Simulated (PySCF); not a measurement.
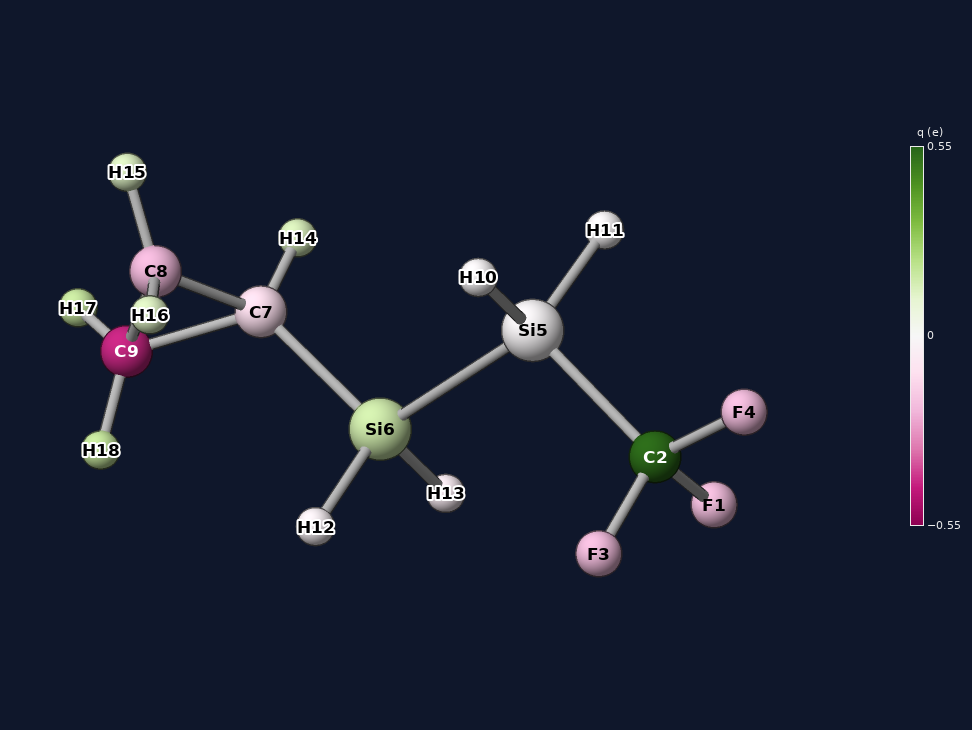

Atoms are coloured by their ESP-fitted charges. Computed geometry: PBE0-D3(BJ)/def2-SVP optimisation. No frequency run is at hand to confirm it as a minimum. Method: PBE0/pcSseg-1, gas phase (PySCF 2.14.0).

List the ESP-fitted charges.

```json
{"atom": "F1", "value (e)": "−0.20"}
{"atom": "C2", "value (e)": "0.53"}
{"atom": "F3", "value (e)": "−0.20"}
{"atom": "F4", "value (e)": "−0.20"}
{"atom": "Si5", "value (e)": "−0.01"}
{"atom": "Si6", "value (e)": "0.16"}
{"atom": "C7", "value (e)": "−0.11"}
{"atom": "C8", "value (e)": "−0.21"}
{"atom": "C9", "value (e)": "−0.42"}
{"atom": "H10", "value (e)": "−0.01"}
{"atom": "H11", "value (e)": "−0.01"}
{"atom": "H12", "value (e)": "−0.03"}
{"atom": "H13", "value (e)": "−0.05"}
{"atom": "H14", "value (e)": "0.14"}
{"atom": "H15", "value (e)": "0.13"}
{"atom": "H16", "value (e)": "0.13"}
{"atom": "H17", "value (e)": "0.18"}
{"atom": "H18", "value (e)": "0.18"}
```

The PBE0/pcSseg-1 NMR shielding run behind this (18 atoms in its input) took 29 s of wall time on one thread of Arm Neoverse V2, with a peak memory of 0.99 GiB. The host was shared, so the time is rough.
